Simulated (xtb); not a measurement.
**Molecular dynamics, with input and output: CH₃BBrFSi (part 1 of 2)**

- system: CH₃BBrFSi
- method: GFN2-xTB (xtb 6.7.1)

The dynamics carries a metadynamics bias.

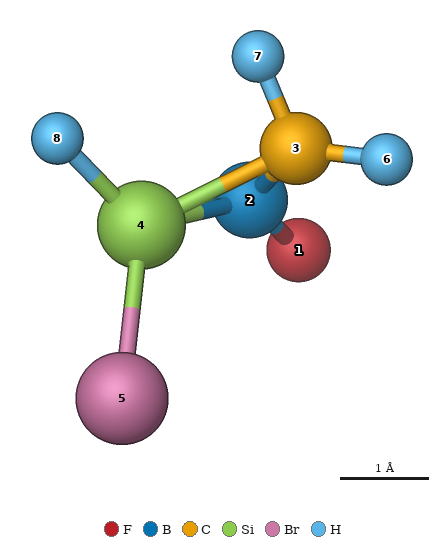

Figure 1. The input geometry (ball-and-stick view, seen at a tilt; atoms are numbered from 1 in the order of the input).

### Input (input.sdf)
```

     RDKit          3D

  8  8  0  0  0  0  0  0  0  0999 V2000
   -1.0825   -0.8999    2.0435 F   0  0  0  0  0  0  0  0  0  0  0  0
   -0.3528   -0.6676    0.9142 B   0  0  0  0  0  0  0  0  0  0  0  0
    0.7831    0.2773    0.5275 C   0  0  0  0  0  0  0  0  0  0  0  0
   -0.4661   -0.1601   -0.9366 Si  0  0  2  0  0  4  0  0  0  0  0  0
   -1.9393    1.3375   -1.6680 Br  0  0  0  0  0  0  0  0  0  0  0  0
    1.1080    1.1516    1.1198 H   0  0  0  0  0  0  0  0  0  0  0  0
    1.6406   -0.3243    0.0642 H   0  0  0  0  0  0  0  0  0  0  0  0
    0.3585   -0.6529   -2.1185 H   0  0  0  0  0  0  0  0  0  0  0  0
  2  1  1  0
  3  2  1  0
  4  3  1  0
  4  2  1  0
  5  4  1  0
  6  3  1  0
  7  3  1  0
  4  8  1  6
M  END
$$$$
```

### File xtb.inp
```
$chrg 0
$spin 0
$md
   temp=350
   time=1
   step=2
   dump=40
   hmass=4
   shake=1
   sccacc=2
$metadyn
   kpush=0.04
   alp=0.3
$wall
   potential=logfermi
   sphere: 6.9, all
$end
```

Launch command:
```bash
xtb input.sdf -I xtb.inp --metadyn 50 --gfn2 | tee input.out
```

### Log
```
* xtb version 6.7.1
   ID    Z sym.   atoms
    1    9 F      1
    2    5 B      2
    3    6 C      3
    4   14 Si     4
    5   35 Br     5
    6    1 H      6-8
spherical wallpotential with radius    3.6513231 Å

           -------------------------------------------------
          |                Calculation Setup                |
           -------------------------------------------------

          program call               : xtb input.sdf -I xtb.inp --metadyn 50 --gfn2
          coordinate file            : input.sdf
          omp threads                :                     1

           -------------------------------------------------
          |                 G F N 2 - x T B                 |
           -------------------------------------------------

      * Hamiltonian:
        H0-scaling (s, p, d)           1.850000    2.230000    2.230000
        zeta-weighting                 0.500000
      * Dispersion:
        s8                             2.700000
        a1                             0.520000
        a2                             5.000000
        s9                             5.000000
      * Repulsion:
        kExp                           1.500000    1.000000
        rExp                           1.000000
      * Coulomb:
        alpha                          2.000000
        third order                    shell-resolved
        anisotropic                    true
        a3                             3.000000
        a5                             4.000000
        cn-shift                       1.200000
        cn-exp                         4.000000
        max-rad                        5.000000

          ...................................................
          :                      SETUP                      :
          :.................................................:
          :  # basis functions                  35          :
          :  # atomic orbitals                  33          :
          :  # shells                           15          :
          :  # electrons                        28          :
          :  max. iterations                   250          :
          :  Hamiltonian                  GFN2-xTB          :
          :  restarted?                      false          :
          :  GBSA solvation                  false          :
          :  PC potential                    false          :
          :  electronic temp.          300.0000000     K    :
          :  accuracy                    1.0000000          :
          :  -> integral cutoff          0.2500000E+02      :
          :  -> integral neglect         0.1000000E-07      :
          :  -> SCF convergence          0.1000000E-05 Eh   :
          :  -> wf. convergence          0.1000000E-03 e    :
          :  Broyden damping             0.4000000          :
          :  net charge                          0          :
          :  unpaired electrons                  0          :
          ...................................................

 iter      E             dE          RMSdq      gap      omega  full diag
   1    -15.2934276 -0.152934E+02  0.103E+01    3.19       0.0  T
   2    -15.3826180 -0.891904E-01  0.722E+00    1.94       1.0  T
   3    -15.4585552 -0.759372E-01  0.398E+00    3.00       1.0  T
   4    -15.4716252 -0.130700E-01  0.302E+00    2.35       1.0  T
   5    -15.5277463 -0.561211E-01  0.129E+00    2.63       1.0  T
   6    -15.5279534 -0.207071E-03  0.100E+00    2.77       1.0  T
   7    -15.5301349 -0.218159E-02  0.513E-01    2.74       1.0  T
   8    -15.5309083 -0.773306E-03  0.411E-01    2.68       1.0  T
   9    -15.5311026 -0.194348E-03  0.201E-01    2.71       1.0  T
  10    -15.5311390 -0.364166E-04  0.115E-01    2.70       1.0  T
  11    -15.5311494 -0.103804E-04  0.649E-02    2.71       1.0  T
  12    -15.5311639 -0.145230E-04  0.276E-02    2.71       1.3  T
  13    -15.5311640 -0.785898E-07  0.127E-02    2.71       2.8  T
  14    -15.5311648 -0.785042E-06  0.330E-03    2.71      10.7  T
  15    -15.5311648 -0.431395E-07  0.886E-04    2.71      39.9  T
  16    -15.5311648  0.113509E-08  0.825E-04    2.71      42.9  T

   *** convergence criteria satisfied after 16 iterations ***

         #    Occupation            Energy/Eh            Energy/eV
      -------------------------------------------------------------
         1        2.0000           -0.8555213             -23.2799
       ...           ...                  ...                  ...
         8        2.0000           -0.4925465             -13.4029
         9        2.0000           -0.4838010             -13.1649
        10        2.0000           -0.4582474             -12.4695
        11        2.0000           -0.4377299             -11.9112
        12        2.0000           -0.4347543             -11.8303
        13        2.0000           -0.4093353             -11.1386
        14        2.0000           -0.3749835             -10.2038 (HOMO)
        15                         -0.2755411              -7.4979 (LUMO)
        16                         -0.2345221              -6.3817
        17                         -0.2028854              -5.5208
        18                         -0.1476111              -4.0167
        19                         -0.1215216              -3.3068
       ...                                ...                  ...
        33                          1.0227596              27.8307
      -------------------------------------------------------------
                  HL-Gap            0.0994424 Eh            2.7060 eV
             Fermi-level           -0.3252623 Eh           -8.8508 eV

 SCC (total)                   0 d,  0 h,  0 min,  0.006 sec
 SCC setup                      ...        0 min,  0.000 sec (  1.271%)
 Dispersion                     ...        0 min,  0.000 sec (  0.572%)
 classical contributions        ...        0 min,  0.000 sec (  0.251%)
 integral evaluation            ...        0 min,  0.001 sec ( 13.020%)
 iterations                     ...        0 min,  0.003 sec ( 61.445%)
 molecular gradient             ...        0 min,  0.001 sec ( 22.255%)
 printout                       ...        0 min,  0.000 sec (  0.970%)

         :::::::::::::::::::::::::::::::::::::::::::::::::::::
         ::                     SUMMARY                     ::
         :::::::::::::::::::::::::::::::::::::::::::::::::::::
         :: total energy             -15.446595730390 Eh    ::
         :: gradient norm              0.065362224059 Eh/a0 ::
         :: HOMO-LUMO gap              2.705964111943 eV    ::
         ::.................................................::
         :: SCC energy               -15.531160273595 Eh    ::
         :: -> isotropic ES            0.051943411719 Eh    ::
         :: -> anisotropic ES         -0.001103939862 Eh    ::
         :: -> anisotropic XC         -0.011454946589 Eh    ::
         :: -> dispersion             -0.004886089140 Eh    ::
         :: repulsion energy           0.084564378626 Eh    ::
         :: add. restraining           0.000000164579 Eh    ::
         :: total charge              -0.000000000000 e     ::
         :::::::::::::::::::::::::::::::::::::::::::::::::::::

           -------------------------------------------------
          |                Property Printout                |
           -------------------------------------------------

    * Orbital Energies and Occupations

         #    Occupation            Energy/Eh            Energy/eV
      -------------------------------------------------------------
         1        2.0000           -0.8555213             -23.2799
         2        2.0000           -0.8105983             -22.0575
         3        2.0000           -0.7225767             -19.6623
         4        2.0000           -0.5726159             -15.5817
         5        2.0000           -0.5453669             -14.8402
         6        2.0000           -0.5207584             -14.1706
         7        2.0000           -0.5172762             -14.0758
         8        2.0000           -0.4925465             -13.4029
         9        2.0000           -0.4838010             -13.1649
        10        2.0000           -0.4582474             -12.4695
        11        2.0000           -0.4377299             -11.9112
        12        2.0000           -0.4347543             -11.8303
        13        2.0000           -0.4093353             -11.1386
        14        2.0000           -0.3749835             -10.2038 (HOMO)
        15                         -0.2755411              -7.4979 (LUMO)
        16                         -0.2345221              -6.3817
        17                         -0.2028854              -5.5208
        18                         -0.1476111              -4.0167
        19                         -0.1215216              -3.3068
        20                         -0.0924054              -2.5145
        21                         -0.0149474              -0.4067
        22                          0.0310048               0.8437
        23                          0.0332064               0.9036
        24                          0.0583712               1.5884
        25                          0.0788863               2.1466
       ...                                ...                  ...
        33                          1.0227596              27.8307
      -------------------------------------------------------------
                  HL-Gap            0.0994424 Eh            2.7060 eV
             Fermi-level           -0.3252623 Eh           -8.8508 eV

     #   Z          covCN         q      C6AA      α(0)
     1   9 F        0.721    -0.272    12.016     4.093
     2   5 B        2.570     0.306    17.675     7.181
     3   6 C        3.598    -0.246    26.172     7.403
     4  14 Si       3.528     0.445   101.007    19.392
     5  35 Br       0.828    -0.206   190.515    22.254
     6   1 H        0.922     0.035     2.511     2.478
     7   1 H        0.914     0.026     2.644     2.543
     8   1 H        0.895    -0.088     5.179     3.561

 Mol. C6AA /au·bohr⁶  :       1743.624143
 Mol. C8AA /au·bohr⁸  :      78420.021057
 Mol. α(0) /au        :         68.905449

Wiberg/Mayer (AO) data.
largest (>0.10) Wiberg bond orders for each atom

 ---------------------------------------------------------------------------
     #   Z sym  total        # sym  WBO       # sym  WBO       # sym  WBO
 ---------------------------------------------------------------------------
     1   9 F    1.171 --     2 B    1.078
     2   5 B    3.345 --     3 C    1.205     1 F    1.078     4 Si   0.882
     3   6 C    3.939 --     2 B    1.205     6 H    0.960     7 H    0.941
                             4 Si   0.721
     4  14 Si   3.621 --     5 Br   1.104     2 B    0.882     8 H    0.842
                             3 C    0.721
     5  35 Br   1.273 --     4 Si   1.104
     6   1 H    0.999 --     3 C    0.960
     7   1 H    0.999 --     3 C    0.941
     8   1 H    0.992 --     4 Si   0.842
 ---------------------------------------------------------------------------
```

Cost: the xtb run behind this (8 atoms in its input) took 2.1 s (wall time) on one thread of AMD EPYC 9R45 (Zen 5). The host was shared with other jobs, which can slow a run.
